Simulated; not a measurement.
# LuPdO2 in the infinite layer structure: parallel and opposed starts

Several magnetic starts are tried on LuPdO2 in the infinite layer structure.

Calculated with an electronic-structure code; PBE with U = 1.8 eV on Pd d, ortho-atomic projectors; plane waves, U on orthogonalised atomic orbitals unless named otherwise, collinear spin, no spin–orbit coupling.

**1. Starting point**

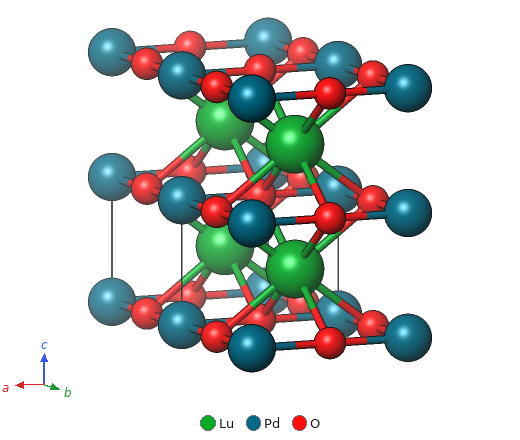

The cell as given, from a free direction (lutetium green, palladium blue, oxygen red). 1×2×2 cells are drawn. Some periodic images of atoms are drawn too.

This cell was built for the study (infinite layer prototype, lattice guessed from radii), not taken from an experiment; the compound need not form in this structure.

The cell was relaxed beforehand under PBE with U = 2 eV on Pd d, ortho-atomic projectors, from parallel moments.

**2. Probe run**

One run in the crystal's own cell, under PBE with U = 1.8 eV on Pd d, ortho-atomic projectors, shows which elements keep a moment. Transition or f elements with 0.3 μB or more enter the spin model; moments induced on other atoms do not.

The input, input.yaml:

```yaml
crystal:
  lattice:
    - [4.114471138, 0.0, 0.0]
    - [0.0, 4.114471138, 0.0]
    - [0.0, 0.0, 3.035923544]
  atoms:
    - { symbol: Lu, position: [0.5, 0.5, 0.5] }
    - { symbol: Pd, position: [0.0, 0.0, 0.0], spin: 1.0 }
    - { symbol: O, position: [0.5, 0.0, 0.0] }
    - { symbol: O, position: [0.0, 0.5, 0.0] }
magnetization:
  spin_polarized: true
kpoints:
  mp_grid: { grid: [6, 6, 8] }
hamiltonian:
  xc: pbe
  hubbard:
    sites: [{ species: Pd, l: d, u_eff: 1.8 }]
    projectors: ortho-atomic
scf:
  occupations: { method: fermi_dirac, width: 0.05 }
output:
  eigenvalues: true
```

The run is started by

```console
dft run input.yaml --threads 4 --pin off --max-ram 8192MiB --backend cpu --events-out ev --progress --plain --runs-dir out
```

Numbers of over 12 decimals in the logs are rounded to 6 here.

The log of the run:

```text
Engine: dft, aarch64-unknown-linux-gnu
Pseudopotentials: kind: paw
Pseudopotential: Lu, paw, valence charge 25, recommended cutoff 420 eV (normal), Lu.paw
Pseudopotential: Pd, paw, valence charge 18, recommended cutoff 420 eV (normal), Pd.paw
Pseudopotential: O, paw, valence charge 6, recommended cutoff 420 eV (normal), O.paw
Functional definition: PBE
  parameter kappa = 0.804
  parameter beta = 0.066725
  exchange = pbe_x(kappa = kappa, mu = beta*pi^2/3)
  correlation = pbe_c(beta = beta)
Crystal: 4 atoms, lattice volume = 51.395 Å³
Basis set: ecut = 420 eV, 995 PW (Γ)
Bands: 34, of which v1, the nominal top of the filled ones, is band 28 counted from 1 (27 counted from 0)
Symmetry: 16 space group operations
Space group: P4/mmm (ITA 123), of the structure as read, at distance tolerance 3.7e-5 Å
Magnetic group: BNS 123.339 (UNI 999), of the structure as read, at distance tolerance 3.7e-5 Å
k-points: 50 of 288
Non-local potential: Lu, projectors of the file, l = 0: 3, l = 1: 2, l = 2: 2, l = 3: 3
Non-local potential: Pd, projectors of the file, l = 0: 2, l = 1: 2, l = 2: 2, l = 3: 1
Non-local potential: O, projectors of the file, l = 0: 2, l = 1: 2, l = 2: 1
PAW form: soft (Blöchl's): semilocal exchange-correlation on the pseudo side does not see the compensation charge
PAW one-centre angular grid: Lu, 590 points (default); XC on 64 Gauss nodes
PAW one-centre angular grid: Pd, 590 points (default); XC on 64 Gauss nodes
PAW one-centre angular grid: O, 110 points (default); XC on 64 Gauss nodes
Initial density: superposition of atomic densities (chi_scale 0.1, normalization cell, long waves kept (reshape's long-wave potential 0.01 eV rms))
Starting moments: Σ|m| = 1 μB on 1 of 4 sites
Initial wavefunctions: pseudopotential atomic-orbital guess
Functional: x = pbe(κ = 0.804, μ = 0.219515), c = pbe(β = 0.066725)
SCF iter   1: F=—  HF=-22849.881469 eV  |F-HF|=—  |Δ(HF+E_count)|=         —  Δρ=1.60e-1 (↑1.60e-1 ↓1.50e-1)  dr2=1.04e2  dr2_m=6.27e-2  M=0.810 μB ∫|m|=1.105 μB  β_m=0.30  ethr=3.10e-3  ⟨swp⟩=5.5  Hψ=15161  notcnv=0
preconditioner: auto → Kerker (q_TF=auto, 2.759 Å⁻¹)  [metal: Δε(μ)=0.014 eV  Ē_g=13.942 eV  σ=0.050 eV  W_gap=0.07  n_scr=18 (ndim 8)  ℏωp=34.7 eV  f_vac=0.000  D(μ)=3.75/eV (n_scr^D=38)]
spin=Collinear: Kerker preconditioning applied to the charge; magnetization (m = ρ↑ − ρ↓) channel mixes plain (no charge-response kernel on spin).
SCF iter   2: F=—  HF=-22841.748552 eV  |F-HF|=—  |Δ(HF+E_count)|=    8.13e0  Δρ=5.08e-2 (↑4.24e-2 ↓5.08e-2)  dr2=3.38e0  dr2_m=3.33e-1  M=0.243 μB ∫|m|=0.334 μB  β_m=0.30  ethr=3.10e-3  ⟨swp⟩=4.1  Hψ=9863  notcnv=0  defer=11
[...]
iter 19 did not close the SCF: its close was put off for a magnetic moment that had not settled (scf_convergence_deferred on its scf_iter line)
SCF iter  19: F=-22841.033248 eV  HF=-22841.033248 eV  |F-HF|=1.56e-9  |Δ(HF+E_count)|=   1.53e-8  Δρ=8.58e-7 (↑8.58e-7 ↓8.21e-7)  dr2=4.39e-10  dr2_m=1.66e-10  M=-0.000 μB ∫|m|=0.000 μB  β_m=0.80  ethr=1.00e-12  ⟨swp⟩=3.1  Hψ=15900  notcnv=0
SCF iter  20: F=-22841.033248 eV  HF=-22841.033248 eV  |F-HF|=2.55e-11  |Δ(HF+E_count)|=   1.33e-9  Δρ=3.58e-7 (↑3.58e-7 ↓3.51e-7)  dr2=5.90e-11  dr2_m=4.13e-11  M=-0.000 μB ∫|m|=0.000 μB  ethr=1.00e-12  ⟨swp⟩=2.2  Hψ=14046  notcnv=0
SCF 1 converged in 20 iterations: F = -22841.033248 eV  dr2 = 5.90e-11
[...]
WARN: the starting moments were not kept: the SCF closed with an absolute magnetisation of 4.6e-5 μB, where they sum to 1 μB in size (1 site). That is at most 0.1 of that sum. Measured as dr2_m measures the in/out step, that magnetisation stands 7.0e-10 eV from none, at or under the dr2_threshold of 1.0e-7 eV: it is no larger than a step whose dr2_m would equal this threshold. The system may hold no moment; this SCF  [...]
SCF converged after 20 iterations
Magnetization: -0.0000 μB (27.5000 up, 27.5000 down)
Absolute magnetization: 0.0000 μB (∫|ρ↑−ρ↓|, with the PAW one-centre terms)
Spin contamination: 0.0000 ħ² per cell (⟨S²⟩ above its minimum at these occupations)
Per-site moments (μB) at R_I (Å): [(-1.9165801753539678e-5, 1.054615), (1.434204624663354e-6, 0.848610), (-1.9287940436288583e-7, 0.848610), (-1.9287940434281004e-7, 0.848610)]
Free energy (F): -22841.033248 eV
Harris-Foulkes:  -22841.033248 eV  (|F-HF|=2.55e-11)
Internal energy: -22841.026936 eV  (E = F + TS)
E sigma→0 (E₀):  -22841.030092 eV
Entropy (-TS):   -0.006312 eV (-1.578 meV/atom)
Fermi energy:    17.013421 eV
--- Per-component energies (eV) ---
  E_band       = -82.002732
  E_kinetic    = 1280.599466
  E_local      = -8652.601049  (includes V_loc(G=0)·N_el)
  E_nonlocal   = 891.809028
  E_hartree    = 3554.469251
  E_xc         = -534.385137
  E_vxc        = -658.287825  (∫ρ·V_xc dr)
  E_hubbard    = 0.650766  (on-site DFT+U / exact-exchange correction)
  E_vhub       = -6.816071  (the Hubbard potential's part of the band-sum identity)
  E_paw        = -11439.786641  (= ΣΔE_a)
  E_vpaw       = -45.649798  (= ΣTr[D̂ρ^β])
  E_aug_tail   = 0.005012  (compensation charges beyond the density's cutoff)
  E_ewald      = -7941.787633
  E_smearing   = -0.006312  (= −TS)
  E_closure    = 0.000000  (closes the sum)
  Σ components = -22841.033248   (vs F -22841.033248, Δ=0.00e0)
--- Band table (eV; the first three rows and the last of 100) ---
  k-point 0 ↑: bands = [... 24 lower, 13.6446, 13.7721, 13.7721, 15.0962, 15.6719, 17.4310, 19.8710, 20.2624, ... 2 higher]
  k-point 1 ↑: bands = [... 24 lower, 13.2771, 13.6257, 13.6257, 15.1107, 16.3689, 17.8398, 20.2477, 20.3802, ... 2 higher]
  k-point 2 ↑: bands = [... 24 lower, 13.2909, 13.2909, 13.9291, 15.1386, 18.3032, 18.7033, 20.2058, 21.4116, ... 2 higher]
  k-point 49 ↓: bands = [... 24 lower, 15.0139, 15.4258, 16.3476, 16.5029, 18.9016, 18.9016, 19.7150, 20.2527, ... 2 higher]
Occupation matrices written to <dir>
```

The job ended after 8.3 s (4 threads of Arm Neoverse V1, shared host; peak memory 0.47 GiB; 30 s of CPU time).

In the SCF lines HF is the Harris–Foulkes energy and dr2 the Hartree energy of the density residual, in eV; the loop may stop once dr2 is under the threshold and the program's other checks hold. Hψ counts applications of the Hamiltonian.

No atom keeps a moment above 0.05 μB.

The run ends non-magnetic; no element reaches 0.3 μB.

**3. Parallel start**

The parallel start is run again with a narrower occupation width, which is kinder to small moments.

Edit input.yaml of step 2 so:

```diff
@@ -20,3 +20,3 @@
 scf:
-  occupations: { method: fermi_dirac, width: 0.05 }
+  occupations: { method: fermi_dirac, width: 0.04 }
 output:
```

The log of the run:

```text
[...]
Crystal: 4 atoms, lattice volume = 51.395 Å³
Basis set: ecut = 420 eV, 995 PW (Γ)
Bands: 34, of which v1, the nominal top of the filled ones, is band 28 counted from 1 (27 counted from 0)
Symmetry: 16 space group operations
[...]
k-points: 50 of 288
[...]
Starting moments: Σ|m| = 1 μB on 1 of 4 sites
[...]
SCF iter   1: F=—  HF=-22849.875957 eV  |F-HF|=—  |Δ(HF+E_count)|=         —  Δρ=1.60e-1 (↑1.60e-1 ↓1.50e-1)  dr2=1.04e2  dr2_m=6.27e-2  M=0.812 μB ∫|m|=1.107 μB  β_m=0.30  ethr=3.10e-3  ⟨swp⟩=5.6  Hψ=15232  notcnv=0
[...]
SCF iter  20: F=-22841.032085 eV  HF=-22841.032085 eV  |F-HF|=1.54e-9  |Δ(HF+E_count)|=   8.37e-9  Δρ=3.54e-7 (↑3.54e-7 ↓3.16e-7)  dr2=1.15e-10  dr2_m=1.52e-11  M=-0.000 μB ∫|m|=0.000 μB  ethr=1.00e-12  ⟨swp⟩=2.9  Hψ=16007  notcnv=0
SCF 1 converged in 20 iterations: F = -22841.032085 eV  dr2 = 1.15e-10
[...]
SCF converged after 20 iterations
Magnetization: -0.0001 μB (27.5000 up, 27.5000 down)
Absolute magnetization: 0.0001 μB (∫|ρ↑−ρ↓|, with the PAW one-centre terms)
[...]
Per-site moments (μB) at R_I (Å): [(-3.103192597500118e-5, 1.054615), (3.375561251976967e-7, 0.848610), (-9.059749620779102e-7, 0.848610), (-9.05974962557721e-7, 0.848610)]
Free energy (F): -22841.032085 eV
[...]
Internal energy: -22841.027790 eV  (E = F + TS)
E sigma→0 (E₀):  -22841.029938 eV
Entropy (-TS):   -0.004294 eV (-1.074 meV/atom)
Fermi energy:    17.016851 eV
[...]
--- Band table (eV; the first three rows and the last of 100) ---
  k-point 0 ↑: bands = [... 24 lower, 13.6444, 13.7717, 13.7717, 15.0957, 15.6723, 17.4308, 19.8712, 20.2626, ... 2 higher]
  k-point 1 ↑: bands = [... 24 lower, 13.2768, 13.6252, 13.6252, 15.1102, 16.3692, 17.8397, 20.2479, 20.3804, ... 2 higher]
  k-point 2 ↑: bands = [... 24 lower, 13.2905, 13.2905, 13.9288, 15.1380, 18.3036, 18.7032, 20.2060, 21.4118, ... 2 higher]
  k-point 49 ↓: bands = [... 24 lower, 15.0136, 15.4253, 16.3472, 16.5030, 18.9019, 18.9019, 19.7146, 20.2529, ... 2 higher]
Occupation matrices written to <dir>
```

Wall time 9.1 s (4 threads); peak memory 0.47 GiB.

No atom keeps a moment above 0.05 μB.

The run ends non-magnetic.

**4. Compensated q=(1/2,1/2,0) +− start**

Some crystals lose a parallel moment but keep an opposed one, so this pattern is tried.

input.yaml, the sections that differ from step 3:

```yaml
crystal:
  lattice:
    - [8.228942276, 0.0, 0.0]
    - [4.114471138, 4.114471138, 0.0]
    - [0.0, 0.0, 3.035923544]
  atoms:
    - { symbol: Lu, position: [0.0, 0.5, 0.5] }
    - { symbol: Lu, position: [0.5, 0.5, 0.5] }
    - { symbol: Pd, position: [0.0, 0.0, 0.0], spin: 1.0 }
    - { symbol: Pd, position: [0.5, 0.0, 0.0], spin: -1.0 }
    - { symbol: O, position: [0.25, 0.0, 0.0] }
    - { symbol: O, position: [0.75, 0.0, 0.0] }
    - { symbol: O, position: [0.75, 0.5, 0.0] }
    - { symbol: O, position: [0.25, 0.5, 0.0] }
output:
  eigenvalues: true
  write_density: true
  write_potential: true
  elf: true
  volumetric_format: npy
# magnetization, kpoints, hamiltonian, scf: as in step 3
```

The log of the run:

```text
[...]
Crystal: 8 atoms, lattice volume = 102.790 Å³
Basis set: ecut = 420 eV, 1983 PW (Γ)
Bands: 68, of which v1, the nominal top of the filled ones, is band 55 counted from 1 (54 counted from 0)
Symmetry: 16 space group operations
[...]
k-points: 50 of 288
[...]
Starting moments: Σ|m| = 2 μB on 2 of 8 sites
[...]
k-point 1 ↑: bands = [... 51 lower, 14.8787, 15.1771, 15.4275, 15.4275, 16.2970, 17.8589, 18.4934, 19.7486, ... 9 higher]
  k-point 2 ↑: bands = [... 51 lower, 15.1701, 15.2052, 15.2646, 15.2646, 18.2319, 18.7212, 19.3553, 19.6851, ... 9 higher]
  k-point 49 ↓: bands = [... 51 lower, 14.5707, 16.0230, 16.0230, 17.7584, 17.7584, 18.7736, 18.7736, 20.1139, ... 9 higher]
Occupation matrices written to <dir>
[key lines of the parts left out:]
SCF converged after 18 iterations
Magnetization: 0.0000 μB (55.0000 up, 55.0000 down)
Free energy (F): -45682.062226 eV
Fermi energy:    16.915435 eV
```

The job ended after 16 s (4 threads; peak memory 0.89 GiB).

No atom keeps a moment above 0.05 μB.

The run ends non-magnetic.

**5. Compensated q=(0,1/2,0) +− start**

Some crystals lose a parallel moment but keep an opposed one, so this pattern is tried.

This run holds the same structure in another cell (a 8.229 → 4.114 Å, b 5.819 → 8.229 Å, γ 45.0 → 90.0°).

input.yaml, the sections that differ from step 4:

```yaml
crystal:
  lattice:
    - [4.114471138, 0.0, 0.0]
    - [0.0, 8.228942276, 0.0]
    - [0.0, 0.0, 3.035923544]
  atoms:
    - { symbol: Lu, position: [0.5, 0.25, 0.5] }
    - { symbol: Lu, position: [0.5, 0.75, 0.5] }
    - { symbol: Pd, position: [0.0, 0.0, 0.0], spin: 1.0 }
    - { symbol: Pd, position: [0.0, 0.5, 0.0], spin: -1.0 }
    - { symbol: O, position: [0.5, 0.0, 0.0] }
    - { symbol: O, position: [0.5, 0.5, 0.0] }
    - { symbol: O, position: [0.0, 0.25, 0.0] }
    - { symbol: O, position: [0.0, 0.75, 0.0] }
kpoints:
  mp_grid: { grid: [6, 3, 8] }
output:
  eigenvalues: true
# magnetization, hamiltonian, scf: as in step 4
```

The log of the run:

```text
[...]
Crystal: 8 atoms, lattice volume = 102.790 Å³
Basis set: ecut = 420 eV, 2001 PW (Γ)
Bands: 68, of which v1, the nominal top of the filled ones, is band 55 counted from 1 (54 counted from 0)
Symmetry: 8 space group operations
[...]
k-points: 40 of 144
[...]
Starting moments: Σ|m| = 2 μB on 2 of 8 sites
[...]
k-point 1 ↑: bands = [... 51 lower, 13.6503, 14.8558, 15.1102, 15.4267, 16.3691, 16.4092, 17.5479, 17.8397, ... 9 higher]
  k-point 2 ↑: bands = [... 51 lower, 13.9288, 14.7497, 15.1059, 15.1380, 16.5807, 18.3035, 18.7031, 19.1740, ... 9 higher]
  k-point 39 ↓: bands = [... 51 lower, 15.2370, 15.7676, 16.2394, 17.2617, 17.9608, 18.5982, 18.8251, 19.4130, ... 9 higher]
Occupation matrices written to <dir>
[key lines of the parts left out:]
SCF converged after 19 iterations
Magnetization: 0.0000 μB (55.0000 up, 55.0000 down)
Free energy (F): -45682.064170 eV
Fermi energy:    17.016851 eV
```

It took 14 s on 4 threads; peak memory 0.78 GiB.

No atom keeps a moment above 0.05 μB.

The run ends non-magnetic.

**6. Outcome**

- start “parallel +”: non-magnetic
- start “compensated q=(1/2,1/2,0) +−”: non-magnetic
- start “compensated q=(0,1/2,0) +−”: non-magnetic

**Reading.** LuPdO2 in the infinite layer structure keeps no moment at this level from any start that finished. The cell was built from a prototype and relaxed; a distortion that needs a larger cell, or another structure that the compound may prefer, is not captured.

[Logs and program files are shortened in this print: banners, set-up blocks, solver, clock and traceback lines can be left out without a mark of their own.]

[Logs are printed without paths, hosts, clocks, repeated set-up lines and the standing remarks that a program may print on its own settings, such as how far it seeks lower states.]

[Hosts, paths, dates, database ids (printed as entryN), source tags and the programs' standing remarks are cut or masked in the printed files.]

[Where a cell is said to come from a database of computed structures, the database is the Materials Project.]
